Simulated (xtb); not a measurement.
Geometry relaxation of C$_{2}$H$_{12}$PSi$_{2}$ (charge +1) (part 1 of 3)

System: C$_{2}$H$_{12}$PSi$_{2}$, charge +1, SMILES [SiH3]CC[SiH2][PH3+].
Method: GFN2-xTB (xtb 6.7.1).

The geometry comes from this level: GFN2-xTB.

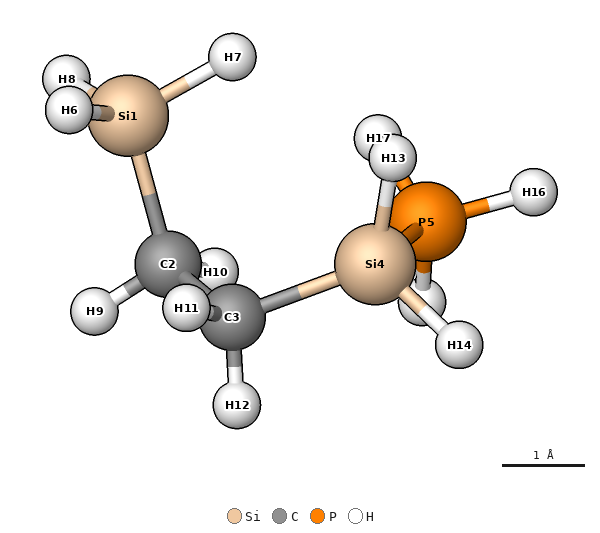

Fig. 1: The input geometry (ball-and-stick view, seen at a tilt; atoms are numbered from 1 in the order of the input). Bond lengths as drawn: C–C 1.53 Å, C–H 1.09 to 1.10 Å, C–Si 1.90 to 1.92 Å, H–P 1.37 to 1.38 Å, H–Si 1.46 to 1.48 Å and P–Si 2.37 Å.

## The input (mol.xyz)
```
17

Si     0.496870     1.315830    -1.743200
C      1.241350     0.583360    -0.132650
C      1.165830    -0.945020    -0.016240
Si    -0.578570    -1.654300     0.221330
P     -1.621990     0.055120     1.487710
H      1.138930     0.657880    -2.874190
H     -0.938720     0.961600    -1.684930
H      0.676150     2.760110    -1.705600
H      2.291560     0.871450    -0.077250
H      0.764810     1.035760     0.746910
H      1.619840    -1.390070    -0.904400
H      1.784870    -1.271060     0.828410
H     -1.506900    -1.704730    -0.907290
H     -0.715710    -2.756460     1.176980
H     -1.052960     0.437430     2.682230
H     -2.883710    -0.249310     1.954990
H     -1.881640     1.292400     0.947170
```

Hardware: 1 thread of Intel Xeon @ 2.50GHz (Skylake/Cascade Lake), 189 GiB of memory available, shared host.

Launched with:
```bash
xtb mol.xyz --gfn 2 -o vtight -c 1 > xtb.out 2> xtb.err
```

## Log
```
* xtb version 6.7.1
   ID    Z sym.   atoms
    1   14 Si     1, 4
    2    6 C      2, 3
    3   15 P      5
    4    1 H      6-17

           -------------------------------------------------
          |                Calculation Setup                |
           -------------------------------------------------

          program call               : xtb mol.xyz --gfn 2 -o vtight -c 1
          coordinate file            : mol.xyz
          omp threads                :                     1

           -------------------------------------------------
          |                 G F N 2 - x T B                 |
           -------------------------------------------------

      * Hamiltonian:
        H0-scaling (s, p, d)           1.850000    2.230000    2.230000
        zeta-weighting                 0.500000
      * Dispersion:
        s8                             2.700000
        a1                             0.520000
        a2                             5.000000
        s9                             5.000000
      * Repulsion:
        kExp                           1.500000    1.000000
        rExp                           1.000000
      * Coulomb:
        alpha                          2.000000
        third order                    shell-resolved
        anisotropic                    true
        a3                             3.000000
        a5                             4.000000
        cn-shift                       1.200000
        cn-exp                         4.000000
        max-rad                        5.000000

          ...................................................
          :                      SETUP                      :
          :.................................................:
          :  # basis functions                  50          :
          :  # atomic orbitals                  47          :
          :  # shells                           25          :
          :  # electrons                        32          :
          :  max. iterations                   250          :
          :  Hamiltonian                  GFN2-xTB          :
          :  restarted?                      false          :
          :  GBSA solvation                  false          :
          :  PC potential                    false          :
          :  electronic temp.          300.0000000     K    :
          :  accuracy                    1.0000000          :
          :  -> integral cutoff          0.2500000E+02      :
          :  -> integral neglect         0.1000000E-07      :
          :  -> SCF convergence          0.1000000E-05 Eh   :
          :  -> wf. convergence          0.1000000E-03 e    :
          :  Broyden damping             0.4000000          :
          :  net charge                          1          :
          :  unpaired electrons                  0          :
          ...................................................

 iter      E             dE          RMSdq      gap      omega  full diag
   1    -15.9760626 -0.159761E+02  0.636E+00    5.08       0.0  T
   2    -16.1117031 -0.135641E+00  0.306E+00    3.53       1.0  T
   3    -16.1185806 -0.687752E-02  0.249E+00    4.16       1.0  T
   4    -16.1265544 -0.797372E-02  0.123E+00    3.47       1.0  T
   5    -16.1269545 -0.400153E-03  0.694E-01    3.56       1.0  T
   6    -16.1271270 -0.172536E-03  0.246E-01    3.57       1.0  T
   7    -16.1271711 -0.440173E-04  0.116E-01    3.59       1.0  T
   8    -16.1271948 -0.237107E-04  0.396E-02    3.61       1.0  T
   9    -16.1271961 -0.137081E-05  0.195E-02    3.61       1.2  T
  10    -16.1271964 -0.219512E-06  0.100E-02    3.61       2.4  T
  11    -16.1271966 -0.194360E-06  0.277E-03    3.61       8.8  T
  12    -16.1271966 -0.480245E-09  0.142E-03    3.61      17.1  T
  13    -16.1271966 -0.313755E-08  0.257E-04    3.61      94.5  T
  14    -16.1271966  0.217000E-09  0.235E-04    3.61     103.2  T

   *** convergence criteria satisfied after 14 iterations ***

         #    Occupation            Energy/Eh            Energy/eV
      -------------------------------------------------------------
         1        2.0000           -0.9251323             -25.1741
       ...           ...                  ...                  ...
        10        2.0000           -0.6084428             -16.5566
        11        2.0000           -0.6064570             -16.5025
        12        2.0000           -0.6005194             -16.3410
        13        2.0000           -0.5707453             -15.5308
        14        2.0000           -0.5539262             -15.0731
        15        2.0000           -0.5506227             -14.9832
        16        2.0000           -0.5308375             -14.4448 (HOMO)
        17                         -0.3980069             -10.8303 (LUMO)
        18                         -0.3840668             -10.4510
        19                         -0.3803922             -10.3510
        20                         -0.3448154              -9.3829
        21                         -0.3356466              -9.1334
       ...                                ...                  ...
        47                          1.1155420              30.3554
      -------------------------------------------------------------
                  HL-Gap            0.1328305 Eh            3.6145 eV
             Fermi-level           -0.4644222 Eh          -12.6376 eV

 SCC (total)                   0 d,  0 h,  0 min,  0.030 sec
 SCC setup                      ...        0 min,  0.000 sec (  0.578%)
 Dispersion                     ...        0 min,  0.000 sec (  0.578%)
 classical contributions        ...        0 min,  0.000 sec (  0.179%)
 integral evaluation            ...        0 min,  0.004 sec ( 13.703%)
 iterations                     ...        0 min,  0.015 sec ( 50.692%)
 molecular gradient             ...        0 min,  0.010 sec ( 33.239%)
 printout                       ...        0 min,  0.000 sec (  0.929%)

         :::::::::::::::::::::::::::::::::::::::::::::::::::::
         ::                     SUMMARY                     ::
         :::::::::::::::::::::::::::::::::::::::::::::::::::::
         :: total energy             -15.945883971544 Eh    ::
         :: gradient norm              0.000270038737 Eh/a0 ::
         :: HOMO-LUMO gap              3.614502364150 eV    ::
         ::.................................................::
         :: SCC energy               -16.127136448126 Eh    ::
         :: -> isotropic ES            0.111590216214 Eh    ::
         :: -> anisotropic ES         -0.005789285587 Eh    ::
         :: -> anisotropic XC          0.004603007575 Eh    ::
         :: -> dispersion             -0.012163956518 Eh    ::
         :: repulsion energy           0.181252476581 Eh    ::
         :: add. restraining           0.000000000000 Eh    ::
         :: total charge               1.000000000000 e     ::
         :::::::::::::::::::::::::::::::::::::::::::::::::::::

      -----------------------------------------------------------
     |                   =====================                   |
     |                        A N C O P T                        |
     |                   =====================                   |
     |               Approximate Normal Coordinate               |
     |                Rational Function Optimizer                |
      -----------------------------------------------------------
      -----------------------------------------------------------
     |                   =====================                   |
     |                        A N C O P T                        |
     |                   =====================                   |
     |               Approximate Normal Coordinate               |
     |                Rational Function Optimizer                |
      -----------------------------------------------------------

          ...................................................
          :                      SETUP                      :
          :.................................................:
          :   optimization level         verytight          :
          :   max. optcycles                   340          :
          :   ANC micro-cycles                  20          :
          :   degrees of freedom                45          :
          :.................................................:
          :   RF solver                   davidson          :
          :   write xtbopt.log                true          :
          :   linear?                        false          :
          :   energy convergence         0.1000000E-06 Eh   :
          :   grad. convergence          0.2000000E-03 Eh/α :
          :   maxmium RF displ.          1.0000000          :
          :   Hlow (freq-cutoff)         0.1000000E-01      :
          :   Hmax (freq-cutoff)         5.0000000          :
          :   S6 in model hess.         20.0000000          :
          ...................................................

generating ANC from exact Hessian ...
Using Lindh-Hessian (1995)
 Shifting diagonal of input Hessian by    1.0407588314573736E-002
 Lowest  eigenvalues of input Hessian
    0.010000    0.000000    0.000000    0.000000    0.000000    0.000000
    0.000000    0.010589    0.010806    0.011567    0.012236    0.012736
    0.012956    0.014249    0.015818    0.016440    0.018552    0.021125
 Highest eigenvalues
    0.779359    0.875909    0.937829    1.029385    1.063566    1.131677

........................................................................
.............................. CYCLE    1 ..............................
........................................................................

 iter      E             dE          RMSdq      gap      omega  full diag
   1    -16.1271966 -0.161272E+02  0.507E-05    3.61       0.0  T
   2    -16.1271966 -0.863309E-12  0.284E-05    3.61     853.2  T
   3    -16.1271966  0.355271E-13  0.180E-05    3.61    1345.4  T
     SCC iter.                  ...        0 min,  0.005 sec
     gradient                   ...        0 min,  0.010 sec
 * total energy  :   -15.9458840 Eh     change       -0.2495497E-09 Eh
   gradient norm :     0.0002679 Eh/α   predicted     0.0000000E+00 (-100.00%)
   displ. norm   :     0.0137347 α      lambda       -0.1418844E-05
   maximum displ.:     0.0068008 α      in ANC's #1, #9, #6, ...

........................................................................
.............................. CYCLE    2 ..............................
........................................................................

 iter      E             dE          RMSdq      gap      omega  full diag
   1    -16.1272562 -0.161273E+02  0.252E-02    3.61       0.0  T
   2    -16.1272563 -0.872468E-07  0.169E-02    3.61       1.4  T
   3    -16.1272562  0.760783E-07  0.389E-03    3.61       6.2  T
   4    -16.1272563 -0.999927E-07  0.209E-03    3.61      11.6  T
   5    -16.1272563 -0.651594E-08  0.114E-03    3.61      21.3  T
   6    -16.1272563 -0.553896E-09  0.433E-04    3.61      56.0  T
   7    -16.1272563 -0.191328E-09  0.192E-04    3.61     126.6  T
     SCC iter.                  ...        0 min,  0.008 sec
     gradient                   ...        0 min,  0.009 sec
 * total energy  :   -15.9458847 Eh     change       -0.7082060E-06 Eh
   gradient norm :     0.0002746 Eh/α   predicted    -0.7092300E-06 (   0.14%)
   displ. norm   :     0.0120061 α      lambda       -0.8944645E-06
   maximum displ.:     0.0071821 α      in ANC's #1, #2, #6, ...

........................................................................
.............................. CYCLE    3 ..............................
........................................................................

 iter      E             dE          RMSdq      gap      omega  full diag
   1    -16.1272900 -0.161273E+02  0.123E-02    3.61       0.0  T
   2    -16.1272900 -0.178286E-07  0.804E-03    3.61       3.0  T
   3    -16.1272900  0.520250E-08  0.148E-03    3.61      16.4  T
   4    -16.1272900 -0.875606E-08  0.102E-03    3.61      23.7  T
   5    -16.1272900 -0.170493E-08  0.447E-04    3.61      54.3  T
   6    -16.1272900 -0.231033E-10  0.208E-04    3.61     116.5  T
     SCC iter.                  ...        0 min,  0.007 sec
     gradient                   ...        0 min,  0.010 sec
 * total energy  :   -15.9458856 Eh     change       -0.9389061E-06 Eh
   gradient norm :     0.0001180 Eh/α   predicted    -0.4486610E-06 ( -52.21%)
   displ. norm   :     0.0137646 α      lambda       -0.4585570E-06
   maximum displ.:     0.0096922 α      in ANC's #1, #3, #2, ...

........................................................................
.............................. CYCLE    4 ..............................
........................................................................

 iter      E             dE          RMSdq      gap      omega  full diag
   1    -16.1272558 -0.161273E+02  0.805E-03    3.61       0.0  T
   2    -16.1272558 -0.736193E-08  0.504E-03    3.61       4.8  T
   3    -16.1272558  0.194179E-08  0.105E-03    3.61      23.2  T
   4    -16.1272558 -0.317148E-08  0.618E-04    3.61      39.2  T
   5    -16.1272558 -0.676373E-09  0.243E-04    3.61      99.7  T
     SCC iter.                  ...        0 min,  0.006 sec
     gradient                   ...        0 min,  0.009 sec
 * total energy  :   -15.9458861 Eh     change       -0.4607089E-06 Eh
   gradient norm :     0.0000720 Eh/α   predicted    -0.2301622E-06 ( -50.04%)
   displ. norm   :     0.0097839 α      lambda       -0.2092472E-06
   maximum displ.:     0.0073526 α      in ANC's #1, #3, #2, ...
```

Timing: the xtb run behind this (17 atoms in its input) took 0.32 s of wall time on one thread of Intel Xeon at 2.5 GHz (Skylake/Cascade Lake). The machine was shared with other jobs.
